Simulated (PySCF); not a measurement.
**CHBrO (formyl bromide): wB97X-V/6-31G(d) (spherical functions, nlc grid 1)**

Aim: the vertical ionisation energy of CHBrO (formyl bromide) at wB97X-V/6-31G* (spherical functions, nlc grid 1), from 2 runs. The job is set up through a Python script.

The results are computed with PySCF 2.14.0.

### 1 Starting point

CHBrO: 4 atoms, total charge 0, spin state singlet. As SMILES, `O=CBr`. The coordinates come from a GFN2-xTB relaxation.

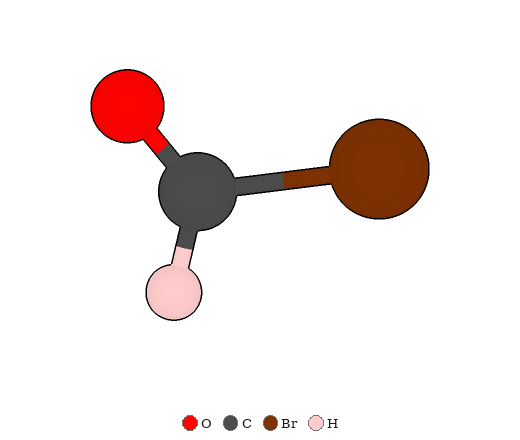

The structure, seen from a chosen angle (oxygen red, carbon dark grey, bromine brown, hydrogen pink).

### 2 The energy at wB97X-V/6-31G(d) (spherical functions, nlc grid 1)

File job.py:

```python
# formyl bromide
from pyscf import gto, dft

mol = gto.M(
    atom='''
O       -0.488950       1.221350       0.123860
C       -0.180150       0.109210      -0.097060
Br       1.335300      -0.733850       0.749950
H       -0.666200      -0.596700      -0.776740
''',
    verbose=3,
    charge=0,
    spin=0,
    max_memory=1860,
    basis='6-31g*',
)

ks = dft.RKS(mol)
ks.xc = 'wb97x-v'
ks.nlcgrids.level = 1
ks.conv_tol = 1e-10
ks.grids.level = 4
ks.kernel()
if not ks.converged:
    ks = ks.newton().run(ks.mo_coeff, ks.mo_occ)

etot = ks.e_tot
print('E(%s) = %.9f' % ('WB97X-V', etot))
```

The run is started by

```bash
$ OMP_NUM_THREADS=1 python job.py
```

What it wrote:

```text
converged SCF energy = -2687.48943092446
E(WB97X-V) = -2687.489430924
```

Wall time 32 s (1 thread of Arm Neoverse V1, shared host); peak memory 0.31 GiB.

### 3 The doublet cation at the same level

File job.py:

```python
from pyscf import gto, dft

mol = gto.Mole()
mol.atom = '''
O   -0.488950   1.221350   0.123860
C   -0.180150   0.109210  -0.097060
Br   1.335300  -0.733850   0.749950
H   -0.666200  -0.596700  -0.776740
'''
mol.charge = 1
mol.spin = 1
mol.basis = '6-31g*'
mol.max_memory = 1860
mol.verbose = 3
mol.build()

mf = dft.UKS(mol, xc='wb97x-v')
mf.conv_tol = 1e-10
mf.nlcgrids.level = 1
mf.grids.level = 4
mf.kernel()
if not mf.converged:
    mf = mf.newton().run(mf.mo_coeff, mf.mo_occ)

e_final = mf.e_tot
print('E = %.10f Eh' % e_final)
```

The run is started by

```bash
$ OMP_NUM_THREADS=1 python job.py
```

What it wrote:

```text
converged SCF energy = -2687.07837892198  <S^2> = 0.76590111  2S+1 = 2.0158384
E = -2687.0783789220 Eh
```

Run time: 59 s. Hardware: 1 thread of Arm Neoverse V1, shared host; peak memory 0.32 GiB.

### 4 Outcome

Level: wB97X-V/6-31G* (spherical functions, nlc grid 1).

```
                                          quantity           value
                       singlet CHBrO: total energy  -2687.48943 Eh
                      singlet CHBrO: dipole moment          1.87 D
                        singlet CHBrO: HOMO energy       -10.90 eV
                        singlet CHBrO: LUMO energy         1.11 eV
                      singlet CHBrO: HOMO–LUMO gap        12.01 eV
                      doublet cation: total energy  -2687.07838 Eh
doublet cation: HOMO energy (highest over α and β)       -18.03 eV
 doublet cation: LUMO energy (lowest over α and β)       -11.46 eV
                              doublet cation: ⟨S²⟩           0.766
vertical ionisation energy (to the doublet cation)       11.185 eV
```

The vertical ionisation energy comes to 11.19 eV (258 kcal/mol). The negative HOMO energy of the first species, 10.90 eV, lies 0.29 eV below that difference.
